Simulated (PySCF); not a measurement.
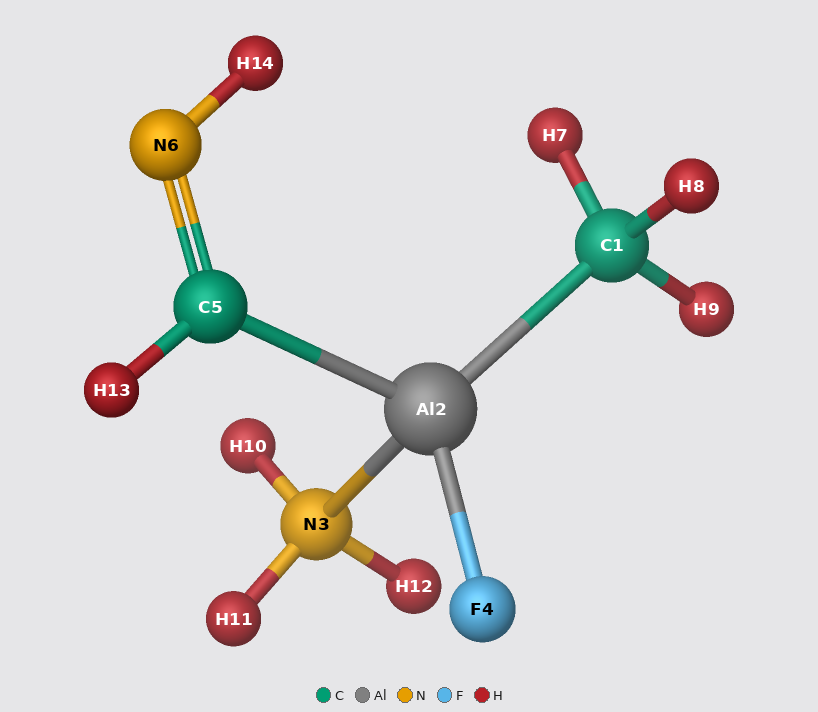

Computed geometry: GFN2-xTB optimisation. No frequency run is at hand to confirm it as a minimum. Level of theory: delta-SCF UKS SCAN, pcX-2 on the ionised atom, pcseg-1 elsewhere, spin-free X2C (PySCF 2.14.0).

Give the core-electron binding energies (to vacuum; p and d levels without spin–orbit splitting) of C1 1s, Al2 1s, Al2 2p, N3 1s, F4 1s, C5 1s, N6 1s.

| atom | level | binding energy (eV) |
| --- | --- | --- |
| C1 | 1s | 289.5 |
| Al2 | 1s | 1566.3 |
| Al2 | 2p | 79.8 |
| N3 | 1s | 407.8 |
| F4 | 1s | 690.7 |
| C5 | 1s | 290.5 |
| N6 | 1s | 404.2 |

The geometry is semi-empirical. Around Al such bond lengths and angles can be off by a tenth of an ångström or more and by several degrees, and values that hang on the shape move with them.

Timing: the PySCF run behind this (14 atoms in its input) needed 2.3 min of wall time on one thread of Arm Neoverse N1, with a peak memory of 0.63 GiB. The host was shared with other jobs, which can slow a run.
